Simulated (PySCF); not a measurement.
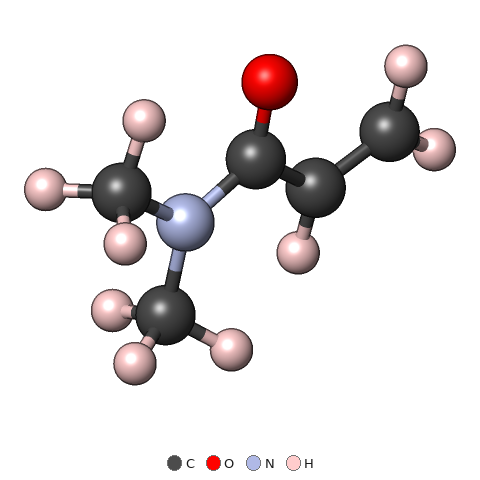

Geometry used (C₅H₉NO, SMILES C=CC(=O)N(C)C).

Vertical TDDFT excitations, PBE0/def2-SVPD (IEF-PCM chloroform) with PySCF, at a PBE0-D3(BJ)/def2-SVP geometry (no frequency check).

Where does it absorb, and how strongly?

Answer. The lowest singlet lies at 4.71 eV (263 nm, f = 0.002); the brightest of the first 6 is S3 at 6.20 eV (200 nm), f = 0.440, mainly HOMO−2 → LUMO (94 %). No singlet lies below 3.1 eV (beyond 400 nm), so at this level no vertical transition falls in the visible.


| state | E (eV) | λ (nm) | f | main character |
| --- | --- | --- | --- | --- |
| S1 | 4.71 | 263 | 0.002 | HOMO−1 → LUMO (96 %) |
| S2 | 4.99 | 248 | 0.161 | HOMO → LUMO (98 %) |
| S3 | 6.20 | 200 | 0.440 | HOMO−2 → LUMO (94 %) |
| S4 | 6.57 | 189 | 0.037 | HOMO → LUMO+1 (97 %) |
| S5 | 7.27 | 171 | 0.015 | HOMO−1 → LUMO+1 (93 %) |
| S6 | 7.36 | 169 | 0.001 | HOMO−3 → LUMO (88 %) |

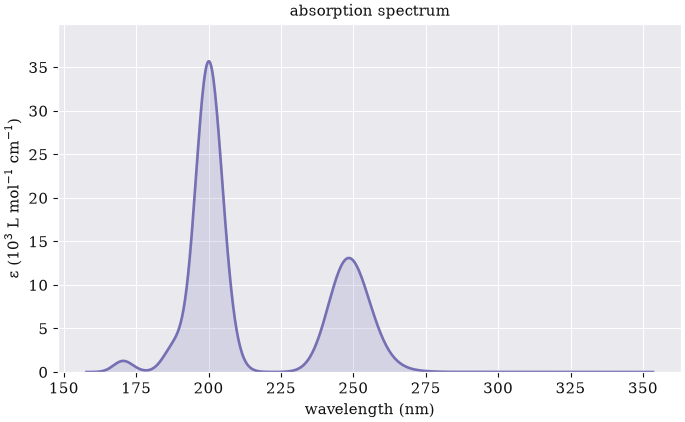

The lowest 6 singlet states are shown; each is broadened by a Gaussian of 1/e half-width 0.20 eV.

Note: states above the negative HOMO energy depend on the basis; one conformer of a flexible molecule; core orbitals are frozen in the response.

The TDDFT PBE0/def2-SVPD run behind this (16 atoms in its input) took 30 s on one thread of Arm Neoverse V1, with a peak memory of 0.92 GiB. The host was shared, so the time is rough.
